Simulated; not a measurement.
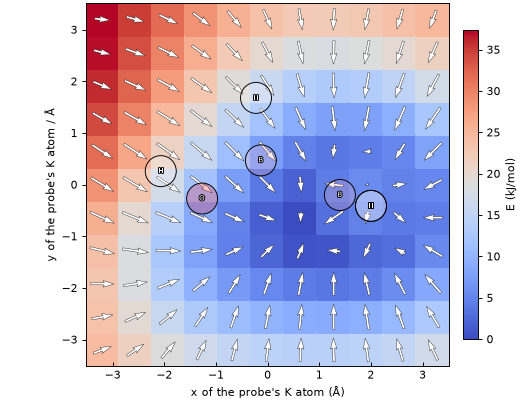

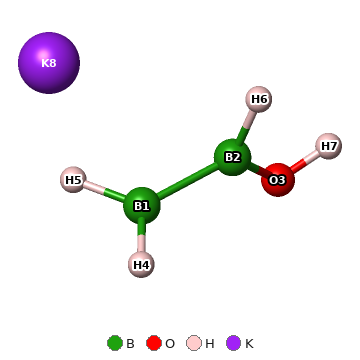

Energy landscape of B₂H₄O (SMILES BBO) with the probe K+. 
- The probe is moved over a plane parallel to the molecule's main plane, 3.72 Å above it.
- First axis: x of the probe's K atom. Second axis: y of the probe's K atom.
- Nothing is relaxed (molecule and probe rigid).
- The grid has 11 × 11 points.
- Points are written as (first, second).
- Energies are in kJ/mol, from the lowest grid point.
- Theory: RKS PBE0-D4/def2-TZVP.

Drawn: one coloured cell a grid point, arrows along the force (downhill), their lengths compressed, labelled circles for the molecule's atoms, projected on the plane. The second picture is the structure at the lowest point.

Question: Describe this landscape.

Answer: The lowest grid point is at (0.64 Å, −0.64 Å) [nearest 1 H at 3.04 Å]. No other kind of well shows on this grid. The highest grid point, (−3.20 Å, 3.20 Å), lies 37.4 kJ/mol above the lowest. Fitted over the points near the minimum, the curvatures are about 0.062 and 0.16 eV/Å² along the soft and the stiff direction.

Grid values (kJ/mol):

| y of the probe's K atom ↓, x of the probe's K atom → | −3.20 | −2.56 | −1.92 | −1.28 | −0.64 | 0.00 | 0.64 | 1.28 | 1.92 | 2.56 | 3.20 |
| --- | --- | --- | --- | --- | --- | --- | --- | --- | --- | --- | --- |
| 3.20 | 37.4 | 34.9 | 31.8 | 28.6 | 25.8 | 23.7 | 22.6 | 22.4 | 22.9 | 23.8 | 24.9 |
| 2.56 | 37.0 | 33.9 | 30.1 | 26.1 | 22.5 | 19.9 | 18.5 | 18.1 | 18.6 | 19.8 | 21.5 |
| 1.92 | 36.0 | 32.3 | 27.8 | 23.2 | 19.1 | 15.9 | 13.8 | 13.0 | 13.4 | 14.9 | 17.1 |
| 1.28 | 34.3 | 30.0 | 24.9 | 19.8 | 15.4 | 11.8 | 9.0 | 7.6 | 7.8 | 9.5 | 12.3 |
| 0.64 | 31.8 | 26.8 | 21.2 | 15.9 | 11.4 | 7.6 | 4.7 | 3.7 | 4.4 | 5.2 | 7.9 |
| 0.00 | 28.7 | 23.1 | 17.2 | 11.8 | 7.4 | 3.8 | 1.8 | 4.3 | 5.6 | 4.7 | 5.2 |
| −0.64 | 25.8 | 20.0 | 13.9 | 8.7 | 4.7 | 1.7 | 0.0 | 3.1 | 4.7 | 4.1 | 4.4 |
| −1.28 | 23.9 | 18.3 | 12.6 | 8.0 | 4.6 | 2.2 | 0.6 | 0.8 | 2.4 | 3.0 | 5.4 |
| −1.92 | 23.2 | 18.3 | 13.5 | 9.7 | 7.0 | 5.3 | 4.2 | 3.7 | 4.2 | 5.8 | 8.6 |
| −2.56 | 23.5 | 19.6 | 15.9 | 13.0 | 11.0 | 9.9 | 9.1 | 8.9 | 9.3 | 10.6 | 12.8 |
| −3.20 | 24.5 | 21.5 | 18.8 | 16.7 | 15.3 | 14.6 | 14.2 | 14.1 | 14.5 | 15.5 | 17.0 |

The whole map (121 points run) took 12 min on 1 thread of Intel(R) Xeon(R) Platinum 8375C CPU @ 2.90GHz (Ice Lake), on a shared host.
